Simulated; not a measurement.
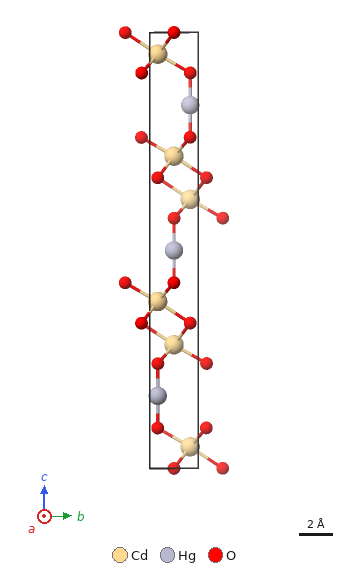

This is the input geometry for a relaxation of crystalline Cd₂HgO₃ (a generated structure, set up in C2/m). A ball-and-stick model of the larger cell on standard axes (3 times the calculation's cell), seen along the a axis.

Computed with DFT PBE, scalar-relativistic, plane waves, PAW.

Input
```yaml
crystal:
  lattice:
    - [2.9872329403, -1.7239250441, 0.016764666]
    - [2.9872329403, 1.7239250441, 0.016764666]
    - [-2.0911789024, 0.0, 8.8986413007]
  atoms:
    - { symbol: Cd, position: [0.217381714, 0.217381714, 0.1488504869] }
    - { symbol: Cd, position: [0.782618286, 0.782618286, 0.8511495131] }
    - { symbol: Hg, position: [0.0, 0.0, 0.5] }
    - { symbol: O, position: [0.9284979661, 0.9284979661, 0.2783828473] }
    - { symbol: O, position: [0.5, 0.5, 0.0] }
    - { symbol: O, position: [0.0715020339, 0.0715020339, 0.7216171527] }
basis:
  ecutwfc: 420
kpoints:
  mp_grid: { grid: [12, 12, 4] }
hamiltonian:
  xc: pbe
scf:
  occupations: { method: gaussian, width: 0.1 }
output:
  forces: true
  stress: true
  eigenvalues: true
relax:
  adjacent_minimum: "off"
  f_tol: 0.01
  max_steps: 30
  cell: { stress_tol: 0.1, fix: [volume] }
```

Command:
```bash
dft run input.yaml --threads 4 --pin off --max-ram 8192MiB --backend cpu --events-out ev --progress --plain --runs-dir out
```

Q: Where does the relaxation end?

A: No atom moves by more than 0.005 Å relative to the cell. The drawn cell changes at constant volume: a = b 3.449 → 3.436 Å (−0.4 %), c 26.731 → 26.929 Å (+0.7 %). Among the contacts that change: Hg3–O4 1.975 → 1.986 Å. The space group stays C2/m (No. 12). Over 3 accepted moves (4 points after the start) the energy falls by 4.2 meV per cell of the calculation. The largest force component goes from 0.15 to 0.0019 eV/Å. Pressure: 3.37 GPa at the start and 2.89 GPa at the end. At 1 point the geometry stayed and the basis and grid were re-selected for the new cell (energy shift of less than 0.05 meV per cell of the calculation at most each time). Cost: 58 s on 4 threads of Intel(R) Xeon(R) Platinum 8375C CPU @ 2.90GHz (Ice Lake), with other jobs on the host, peak memory 0.84 GiB.

The structure at the end:

```xyz
6
Lattice="2.9763 -1.7176 0.0164 2.9763 1.7176 0.0164 -2.0848 0.0000 8.9648" Properties=species:S:1:pos:R:3 pbc="T T T"
Cd    0.9844    0.0000    1.3395
Cd    2.8833    0.0000    7.6582
Hg   -1.0424    0.0000    4.4824
O     4.9469    0.0000    2.5297
O     2.9763    0.0000    0.0164
O    -1.0792    0.0000    6.4680
```
